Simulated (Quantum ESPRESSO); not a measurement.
**KAgCl2 (invented, started as alpha-NaFeO2): deformation potentials from strained cells**

Aim: how do the band edges of KAgCl2 (invented, started as alpha-NaFeO2) move and split under small strains? The cell was relaxed beforehand at this level; its volume lies 10.5 % under that of the starting entry.

Method: DFT PBE, scalar-relativistic, plane waves, GBRV ultrasoft pseudopotentials, in Quantum ESPRESSO 7.5.

## 1. Set-up

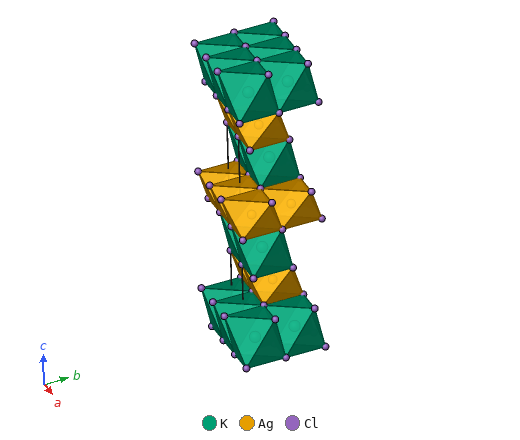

The cell as given, slightly off an axis (potassium teal, silver orange, chlorine purple). 2×1×1 cells are drawn. This picture shows the conventional cell, with its axes. Some periodic images of atoms are drawn too.

## 2. Ground state

The self-consistent density of the unstrained cell, on which its band runs build.

scf.in

```
&CONTROL
  calculation = 'scf'
  prefix      = 'x'
  outdir      = './tmp'
  pseudo_dir  = './pseudo'
  tprnfor     = .true.
  tstress     = .true.
/
&SYSTEM
  ibrav       = 0
  nat         = 4
  ntyp        = 3
  ecutwfc     = 40.0
  ecutrho     = 240.0
  occupations = 'fixed'
  nbnd        = 23
/
&ELECTRONS
  conv_thr         = 1.0d-12
  mixing_beta      = 0.7
  electron_maxstep = 100
/
ATOMIC_SPECIES
 K      39.0983  K.upf
 Ag    107.8682  Ag.upf
 Cl     35.4500  Cl.upf
CELL_PARAMETERS angstrom
     2.115477599    1.221371561    6.713040759
    -2.115477599    1.221371561    6.713040759
     0.000000000   -2.442743122    6.713040759
ATOMIC_POSITIONS crystal
 K      0.000000000   0.000000000   0.000000000
 Ag     0.500000000   0.500000000   0.500000000
 Cl     0.238412762   0.238412762   0.238412762
 Cl     0.761587238   0.761587238   0.761587238
K_POINTS automatic
 6 6 6 0 0 0
```

Started as:

```
$ OMP_NUM_THREADS=1 mpirun -n 4 pw.x -nk 4 -in scf.in > scf.out
```

Output:

```text
Program PWSCF v.7.5

     This program is part of the open-source Quantum ESPRESSO suite
     for quantum simulation of materials; please cite
         "P. Giannozzi et al., J. Phys.:Condens. Matter 21 395502 (2009);
         "P. Giannozzi et al., J. Phys.:Condens. Matter 29 465901 (2017);
         "P. Giannozzi et al., J. Chem. Phys. 152 154105 (2020);
     in publications or presentations arising from this work. More details at

     Message from routine setup:
[...]
Computing stress (Cartesian axis) and pressure

     negative rho (up, down):  2.952E-02 0.000E+00
          total   stress  (Ry/bohr**3)                   (kbar)     P=       -2.06
  -0.00001204  -0.00000000  -0.00000000           -1.77       -0.00       -0.00
   0.00000000  -0.00001204   0.00000000            0.00       -1.77        0.00
   0.00000000   0.00000000  -0.00001801            0.00        0.00       -2.65

     Writing all to output data dir ./tmp/x.save/ :
     XML data file, charge density, pseudopotentials, collected wavefunctions

   JOB DONE.
[key lines of the parts left out:]
!    total energy              =    -419.53761225 Ry
convergence has been achieved in  16 iterations
```

Run time: 39 s. Hardware: 4 MPI ranks of Intel Xeon Platinum 8559C (Emerald Rapids), shared host; peak memory 0.15 GiB.

This step gave:

| Item | Value |
| --- | --- |
| free energy | -5708.1000 eV |
| energy per atom | -1427.0250 eV |
| volume per atom | 26.02 Å³ |
| pressure | -0.2063 GPa |
| gap on the ground-state mesh | 2.553 eV |

At this level the gap is 2.55 eV on the k-mesh of the self-consistent run, which can miss the band edges.

## 3. Curvature at the band edges

The curvature is taken from levels at small steps around each extremum, in 13 directions and at two step lengths.

bands.in

```
&CONTROL
  verbosity = 'high'
  calculation = 'bands'
  prefix      = 'x'
  outdir      = './tmp'
  pseudo_dir  = './pseudo'
/
&SYSTEM
  nbnd = 31
  ibrav       = 0
  nat         = 4
  ntyp        = 3
  ecutwfc     = 40.0
  ecutrho     = 240.0
  occupations = 'fixed'
/
&ELECTRONS
  diago_full_acc = .true.
  diago_thr_init = 1.0d-9
  conv_thr         = 1.0d-12
  mixing_beta      = 0.7
  electron_maxstep = 100
/
ATOMIC_SPECIES
 K      39.0983  K.upf
 Ag    107.8682  Ag.upf
 Cl     35.4500  Cl.upf
CELL_PARAMETERS angstrom
     2.115477599    1.221371561    6.713040759
    -2.115477599    1.221371561    6.713040759
     0.000000000   -2.442743122    6.713040759
ATOMIC_POSITIONS crystal
 K      0.000000000   0.000000000   0.000000000
 Ag     0.500000000   0.500000000   0.500000000
 Cl     0.238412762   0.238412762   0.238412762
 Cl     0.761587238   0.761587238   0.761587238
K_POINTS crystal
 159
   0.000000000  0.000000000  0.000000000 1
   0.002693510 -0.002693510  0.000000000 1
   0.001555099  0.001555099 -0.003110197 1
   0.008547309  0.008547309  0.008547309 1
   0.003004220 -0.000804978 -0.002199241 1
   0.000804978 -0.003004220  0.002199241 1
   0.007948459  0.004139261  0.006043860 1
  -0.004139261 -0.007948459 -0.006043860 1
      [... 151 more points cut here ...]
```

Started as:

```
$ OMP_NUM_THREADS=1 mpirun -n 4 pw.x -nk 4 -in bands.in > bands.out
```

Output:

```text
[banner, memory and clock lines left out]
Program PWSCF v.7.5

     Atomic positions and unit cell read from directory:
     ./tmp/x.save/

     Message from routine setup:
     using ibrav=0 with symmetry is DISCOURAGED, use correct ibrav instead

     G-vector sticks info

     bravais-lattice index     =            0
     lattice parameter (alat)  =      13.4996  a.u.
     unit-cell volume          =     702.3011 (a.u.)^3
     number of atoms/cell      =            4
     number of atomic types    =            3
     number of electrons       =        42.00
[...]
12.2625  12.2630  12.9178  12.9204  13.4492  13.4493  13.8021

          k =-0.0000 0.0000 0.0091 (  2959 PWs)   bands (ev):

[...]
12.2628  12.2628  12.9184  12.9184  13.4513  13.4513  13.8006

     [... levels at further points cut ...]
          k = 0.0525 0.9223-0.2299 (  2998 PWs)   bands (ev):

[...]
-7.6458  -7.5371   1.1056   1.5891   1.6708   1.8683   2.2831   2.3606
     2.9043   3.0370   3.1498   4.1039   4.3246   9.0499  10.0372  11.2847
    12.2609  13.0711  13.1795  13.4170  13.7609  14.2701  15.1935

     XML data file, pseudopotentials, collected wavefunctions
```

Elapsed: 1.8 min, on 4 MPI ranks; peak memory 0.12 GiB; 7.1 min of CPU time.

This step gave:

- gap: 2.553 eV
- least direct gap at the extrema: 2.661 eV

Principal masses from central differences at 0.008 and 0.03 1/Å; none where several bands meet, where no mass tensor could be fitted or where the gap at the point is too small for a parabola; 0.04 and 0.08 1/Å away from Γ, extrapolated to zero step, since the plane-wave count jumps with k. Band extrema:

```csv
band,point,k1,k2,k3,valleys in the zone,degeneracy,E - E_VBM (eV),direct gap there (eV),m1 (m_e),m2 (m_e),m3 (m_e),DOS mass of one valley (m_e),conductivity mass (m_e),non-parabolicity (1/eV)
conduction,Γ,0,0,0,1,1,2.553,2.661,0.378,0.378,0.432,0.395,0.395,-
valence,T,-0.5,-0.5,0.5,1,2,0,3.525,-,-,-,-,-,-
valence,L,0,0,0.5,3,1,-0.0791,4.731,1.03,3.44,26.7,4.55,2.3,-
```

The refined gap is 2.553 eV, within a few meV of the value on the ground-state mesh.

## 4. Ground state of the strained cell: uniform, +1 %

Uniform scaling of the cell gives the volume potentials and the stiffness against it.

The cell differs from the one that the last finished run ended in (a 7.144 → 7.215 Å, b 7.144 → 7.215 Å, c 7.144 → 7.215 Å).

relax.in

```
&CONTROL
  calculation   = 'relax'
  prefix        = 'x'
  outdir        = './tmp'
  pseudo_dir    = './pseudo'
  tprnfor       = .true.
  tstress       = .true.
  forc_conv_thr = 1.5d-04
  etot_conv_thr = 1.0d-06
  nstep         = 40
/
&SYSTEM
  ibrav       = 0
  nat         = 4
  ntyp        = 3
  ecutwfc     = 40.0
  ecutrho     = 240.0
  occupations = 'fixed'
  nbnd        = 23
/
&ELECTRONS
  conv_thr         = 1.0d-10
  mixing_beta      = 0.7
  electron_maxstep = 100
/
&IONS
/
ATOMIC_SPECIES
 K      39.0983  K.upf
 Ag    107.8682  Ag.upf
 Cl     35.4500  Cl.upf
CELL_PARAMETERS angstrom
     2.136632375    1.233585277    6.780171167
    -2.136632375    1.233585277    6.780171167
     0.000000000   -2.467170553    6.780171167
ATOMIC_POSITIONS crystal
 K      0.000000000   0.000000000   0.000000000
 Ag     0.500000000   0.500000000   0.500000000
 Cl     0.238412762   0.238412762   0.238412762
 Cl     0.761587238   0.761587238   0.761587238
K_POINTS automatic
 6 6 6 0 0 0
```

Started as:

```
$ OMP_NUM_THREADS=1 mpirun -n 4 pw.x -nk 4 -in relax.in > relax.out
```

Output:

```text
[banner, memory and clock lines left out]
Program PWSCF v.7.5

     Message from routine setup:
     using ibrav=0 with symmetry is DISCOURAGED, use correct ibrav instead

     G-vector sticks info

     bravais-lattice index     =            0
     lattice parameter (alat)  =      13.6346  a.u.
     unit-cell volume          =     723.5816 (a.u.)^3
     number of atoms/cell      =            4
     number of atomic types    =            3
     number of electrons       =        42.00
[...]
bfgs converged in   7 scf cycles and   6 bfgs steps
     (criteria: energy <  1.0E-06 Ry, force <  1.5E-04 Ry/Bohr)

     End of BFGS Geometry Optimization

     Final energy             =    -419.5376675317 Ry

     File ./tmp/x.bfgs deleted, as requested
Begin final coordinates

ATOMIC_POSITIONS (crystal)
[...]
Cl               0.2381970359        0.2381970359        0.2381970359
Cl               0.7618029641        0.7618029641        0.7618029641
End final coordinates

     XML data file, charge density, pseudopotentials, collected wavefunctions
[key lines of the parts left out:]
!    total energy              =    -419.53766753 Ry
convergence has been achieved in   8 iterations
```

It took 2.1 min on 4 MPI ranks; peak memory 0.18 GiB; 8.2 min of CPU time.

No atom moved by 0.005 Å in the relaxation.

## 5. Strained cell: uniform, +1 %

The levels at the band extrema in this cell.

bands.in

```
&CONTROL
  verbosity = 'high'
  calculation   = 'bands'
  prefix        = 'x'
  outdir        = './tmp'
  pseudo_dir    = './pseudo'
/
&SYSTEM
  nbnd = 29
  ibrav       = 0
  nat         = 4
  ntyp        = 3
  ecutwfc     = 40.0
  ecutrho     = 240.0
  occupations = 'fixed'
/
&ELECTRONS
  diago_full_acc = .true.
  diago_thr_init = 1.0d-9
  conv_thr         = 1.0d-10
  mixing_beta      = 0.7
  electron_maxstep = 100
/
ATOMIC_SPECIES
 K      39.0983  K.upf
 Ag    107.8682  Ag.upf
 Cl     35.4500  Cl.upf
CELL_PARAMETERS angstrom
     2.136632375    1.233585277    6.780171167
    -2.136632375    1.233585277    6.780171167
     0.000000000   -2.467170553    6.780171167
ATOMIC_POSITIONS crystal
 K      0.000000000   0.000000000   0.000000000
 Ag     0.500000000   0.500000000   0.500000000
 Cl     0.238197036   0.238197036   0.238197036
 Cl     0.761802964   0.761802964   0.761802964
K_POINTS crystal
 2
   0.000000000  0.000000000  0.000000000 1
   0.500000000  0.500000000  0.500000000 1
```

Started as:

```
$ OMP_NUM_THREADS=1 mpirun -n 4 pw.x -nk 4 -in bands.in > bands.out
```

Output:

```text
[banner, memory and clock lines left out]
Program PWSCF v.7.5

     Atomic positions and unit cell read from directory:
     ./tmp/x.save/

     Message from routine setup:
     using ibrav=0 with symmetry is DISCOURAGED, use correct ibrav instead

     Message from routine divide_et_impera:
     suboptimal parallelization: some nodes have no k-points

     G-vector sticks info

     bravais-lattice index     =            0
     lattice parameter (alat)  =      13.6346  a.u.
     unit-cell volume          =     723.5816 (a.u.)^3
     number of atoms/cell      =            4
[...]
-84.9291 -48.4763 -48.4350 -48.4350 -24.5004  -9.7010  -9.5791  -7.9578
    -7.9578  -7.7793   0.8268   1.2421   1.2421   2.5842   2.5842   2.6508
     2.6508   2.8217   2.8898   3.9742   3.9742   6.5905   9.4553  10.6983
    11.9411  11.9411  12.5668  12.5668  13.0936

          k = 0.0000 0.0000 0.5321 (  3098 PWs)   bands (ev):

   -84.9291 -48.4765 -48.4350 -48.4350 -24.5004  -9.8086  -9.4507  -7.9580
    -7.9580  -7.8047   1.1280   1.2872   1.2872   2.2352   2.5241   2.5241
     2.5868   2.5868   2.9160   4.0721   4.0721   7.5259   8.7842  10.2928
    11.6181  11.6181  12.2498  12.2498  13.9934

     XML data file, pseudopotentials, collected wavefunctions
```

Wall time 4.7 s (4 MPI ranks); peak memory 0.18 GiB; 18 s of CPU time.

From the highest filled level of the list; bands 1 to 21 are filled. Levels at the listed points:

```csv
k1,k2,k3,band 19 (eV),band 20 (eV),band 21 (eV),band 22 (eV),band 23 (eV),band 24 (eV)
0,0,0,-1.182,-0.0979,-0.0979,2.518,5.383,6.626
0.5,0.5,0.5,-1.156,0,0,3.454,4.712,6.221
```

## 6. Ground state of the strained cell: uniform, -1 %

The opposite sign, so that central differences cancel the even orders.

The cell differs from the one that the last finished run ended in (a 7.215 → 7.072 Å, b 7.215 → 7.072 Å, c 7.215 → 7.072 Å).

relax.in: that of step 4 with these lines changed.

```diff
@@ -32,5 +32,5 @@
 CELL_PARAMETERS angstrom
-     2.136632375    1.233585277    6.780171167
-    -2.136632375    1.233585277    6.780171167
-     0.000000000   -2.467170553    6.780171167
+     2.094322823    1.209157846    6.645910351
+    -2.094322823    1.209157846    6.645910351
+     0.000000000   -2.418315691    6.645910351
 ATOMIC_POSITIONS crystal
```

Started as:

```
$ OMP_NUM_THREADS=1 mpirun -n 4 pw.x -nk 4 -in relax.in > relax.out
```

Output:

```text
[banner, memory and clock lines left out]
Program PWSCF v.7.5

     Message from routine setup:
     using ibrav=0 with symmetry is DISCOURAGED, use correct ibrav instead

     G-vector sticks info

     bravais-lattice index     =            0
     lattice parameter (alat)  =      13.3646  a.u.
     unit-cell volume          =     681.4421 (a.u.)^3
     number of atoms/cell      =            4
     number of atomic types    =            3
     number of electrons       =        42.00
[...]
bfgs converged in   7 scf cycles and   6 bfgs steps
     (criteria: energy <  1.0E-06 Ry, force <  1.5E-04 Ry/Bohr)

     End of BFGS Geometry Optimization

     Final energy             =    -419.5363086910 Ry

     File ./tmp/x.bfgs deleted, as requested
Begin final coordinates

ATOMIC_POSITIONS (crystal)
[...]
Cl               0.2386337871        0.2386337871        0.2386337871
Cl               0.7613662129        0.7613662129        0.7613662129
End final coordinates

     XML data file, charge density, pseudopotentials, collected wavefunctions
[key lines of the parts left out:]
!    total energy              =    -419.53630869 Ry
convergence has been achieved in   8 iterations
```

Wall time 1.8 min (4 MPI ranks); peak memory 0.18 GiB.

Hardly anything moved in the relaxation; the energy changed by under 0.2 meV an atom.

## 7. Strained cell: uniform, -1 %

bands.in: that of step 5 with these lines changed.

```diff
@@ -28,5 +28,5 @@
 CELL_PARAMETERS angstrom
-     2.136632375    1.233585277    6.780171167
-    -2.136632375    1.233585277    6.780171167
-     0.000000000   -2.467170553    6.780171167
+     2.094322823    1.209157846    6.645910351
+    -2.094322823    1.209157846    6.645910351
+     0.000000000   -2.418315691    6.645910351
 ATOMIC_POSITIONS crystal
@@ -34,4 +34,4 @@
  Ag     0.500000000   0.500000000   0.500000000
- Cl     0.238197036   0.238197036   0.238197036
- Cl     0.761802964   0.761802964   0.761802964
+ Cl     0.238633787   0.238633787   0.238633787
+ Cl     0.761366213   0.761366213   0.761366213
 K_POINTS crystal
```

Started as:

```
$ OMP_NUM_THREADS=1 mpirun -n 4 pw.x -nk 4 -in bands.in > bands.out
```

Output:

```text
[banner, memory and clock lines left out]
Program PWSCF v.7.5

     Atomic positions and unit cell read from directory:
     ./tmp/x.save/

     Message from routine setup:
     using ibrav=0 with symmetry is DISCOURAGED, use correct ibrav instead

     Message from routine divide_et_impera:
     suboptimal parallelization: some nodes have no k-points

     G-vector sticks info

     bravais-lattice index     =            0
     lattice parameter (alat)  =      13.3646  a.u.
     unit-cell volume          =     681.4421 (a.u.)^3
     number of atoms/cell      =            4
[...]
-84.3190 -47.8671 -47.8264 -47.8264 -23.7822  -9.2542  -9.1129  -7.2382
    -7.2382  -7.0406   1.2135   1.6855   1.6855   3.1704   3.1704   3.1967
     3.1967   3.3848   3.5019   4.6539   4.6539   7.3659  10.1176  11.4901
    12.5953  12.5953  13.2866  13.2866  13.8171

          k = 0.0000 0.0000 0.5321 (  2828 PWs)   bands (ev):

   -84.3190 -47.8664 -47.8260 -47.8260 -23.7821  -9.3787  -8.9632  -7.2376
    -7.2376  -7.0704   1.5539   1.7396   1.7396   2.7347   3.0459   3.0459
     3.1741   3.1741   3.5289   4.7735   4.7735   8.3746   9.5469  10.9424
    12.2450  12.2450  12.9364  12.9364  14.7618

     XML data file, pseudopotentials, collected wavefunctions
```

Wall time 4.2 s (4 MPI ranks); peak memory 0.18 GiB.

From the highest filled level of the list; bands 1 to 21 are filled. Levels at the listed points:

| k1 | k2 | k3 | band 19 (eV) | band 20 (eV) | band 21 (eV) | band 22 (eV) | band 23 (eV) | band 24 (eV) |
| --- | --- | --- | --- | --- | --- | --- | --- | --- |
| 0 | 0 | 0 | -1.272 | -0.1196 | -0.1196 | 2.592 | 5.344 | 6.717 |
| 0.5 | 0.5 | 0.5 | -1.245 | 0 | 0 | 3.601 | 4.773 | 6.169 |

## 8. Ground state of the strained cell: along z, +1 %

A stretch along z gives the potentials and stresses for that axis.

The cell differs from the one that the last finished run ended in (a 7.072 → 7.207 Å, b 7.072 → 7.207 Å, c 7.072 → 7.207 Å, α 34.5 → 34.1°, β 34.5 → 34.1°, γ 34.5 → 34.1°).

relax.in: that of step 6 with these lines changed.

```diff
@@ -32,5 +32,5 @@
 CELL_PARAMETERS angstrom
-     2.094322823    1.209157846    6.645910351
-    -2.094322823    1.209157846    6.645910351
-     0.000000000   -2.418315691    6.645910351
+     2.115477599    1.221371561    6.780171167
+    -2.115477599    1.221371561    6.780171167
+     0.000000000   -2.442743122    6.780171167
 ATOMIC_POSITIONS crystal
```

Started as:

```
$ OMP_NUM_THREADS=1 mpirun -n 4 pw.x -nk 4 -in relax.in > relax.out
```

Output:

```text
[banner, memory and clock lines left out]
Program PWSCF v.7.5

     Message from routine setup:
     using ibrav=0 with symmetry is DISCOURAGED, use correct ibrav instead

     G-vector sticks info

     bravais-lattice index     =            0
     lattice parameter (alat)  =      13.6188  a.u.
     unit-cell volume          =     709.3241 (a.u.)^3
     number of atoms/cell      =            4
     number of atomic types    =            3
     number of electrons       =        42.00
[...]
(criteria: energy <  1.0E-06 Ry, force <  1.5E-04 Ry/Bohr)

     End of BFGS Geometry Optimization

     Final energy             =    -419.5377040911 Ry
Begin final coordinates

ATOMIC_POSITIONS (crystal)
K                0.0000000000        0.0000000000        0.0000000000
Ag               0.5000000000        0.5000000000        0.5000000000
Cl               0.2384127620        0.2384127620        0.2384127620
Cl               0.7615872380        0.7615872380        0.7615872380
End final coordinates

     XML data file, charge density, pseudopotentials, collected wavefunctions
[key lines of the parts left out:]
!    total energy              =    -419.53770409 Ry
convergence has been achieved in  14 iterations
```

It took 31 s on 4 MPI ranks; peak memory 0.18 GiB.

No atom moved by 0.005 Å in the relaxation.

## 9. Strained cell: along z, +1 %

bands.in: that of step 7 with these lines changed.

```diff
@@ -28,5 +28,5 @@
 CELL_PARAMETERS angstrom
-     2.094322823    1.209157846    6.645910351
-    -2.094322823    1.209157846    6.645910351
-     0.000000000   -2.418315691    6.645910351
+     2.115477599    1.221371561    6.780171167
+    -2.115477599    1.221371561    6.780171167
+     0.000000000   -2.442743122    6.780171167
 ATOMIC_POSITIONS crystal
@@ -34,4 +34,4 @@
  Ag     0.500000000   0.500000000   0.500000000
- Cl     0.238633787   0.238633787   0.238633787
- Cl     0.761366213   0.761366213   0.761366213
+ Cl     0.238412762   0.238412762   0.238412762
+ Cl     0.761587238   0.761587238   0.761587238
 K_POINTS crystal
```

Started as:

```
$ OMP_NUM_THREADS=1 mpirun -n 4 pw.x -nk 4 -in bands.in > bands.out
```

Output:

```text
[banner, memory and clock lines left out]
Program PWSCF v.7.5

     Atomic positions and unit cell read from directory:
     ./tmp/x.save/

     Message from routine setup:
     using ibrav=0 with symmetry is DISCOURAGED, use correct ibrav instead

     Message from routine divide_et_impera:
     suboptimal parallelization: some nodes have no k-points

     G-vector sticks info

     bravais-lattice index     =            0
     lattice parameter (alat)  =      13.6188  a.u.
     unit-cell volume          =     709.3241 (a.u.)^3
     number of atoms/cell      =            4
[...]
-84.7151 -48.2613 -48.2221 -48.2221 -24.2777  -9.5542  -9.4343  -7.7328
    -7.7328  -7.5462   0.9466   1.4054   1.4054   2.7904   2.7904   2.8367
     2.8367   2.9887   3.0954   4.2045   4.2045   6.8524   9.6868  10.9094
    12.1630  12.1630  12.8506  12.8506  13.3267

          k =-0.0000 0.0000 0.5315 (  3008 PWs)   bands (ev):

   -84.7151 -48.2613 -48.2222 -48.2222 -24.2777  -9.6695  -9.2965  -7.7332
    -7.7332  -7.5735   1.2578   1.4518   1.4518   2.3872   2.7059   2.7059
     2.7930   2.7930   3.1235   4.3072   4.3072   7.8111   9.0344  10.4718
    11.8608  11.8608  12.4671  12.4671  14.2004

     XML data file, pseudopotentials, collected wavefunctions
```

It took 4.7 s on 4 MPI ranks; peak memory 0.18 GiB; 18 s of CPU time.

From the highest filled level of the list; bands 1 to 21 are filled. Levels at the listed points:

```csv
k1,k2,k3,band 19 (eV),band 20 (eV),band 21 (eV),band 22 (eV),band 23 (eV),band 24 (eV)
0,0,0,-1.212,-0.1027,-0.1027,2.545,5.38,6.602
0.5,0.5,0.5,-1.184,0,0,3.504,4.727,6.165
```

(Continued in part 2 of 2.)

[Launcher and loader lines and one remark on files are left out of these logs.]

[Logs are printed without paths, hosts, clocks, repeated set-up lines and the standing remarks that a program may print on its own settings, such as how far it seeks lower states.]

[Hosts, paths, dates, database ids (printed as entryN), source tags and the programs' standing remarks are cut or masked in the printed files.]
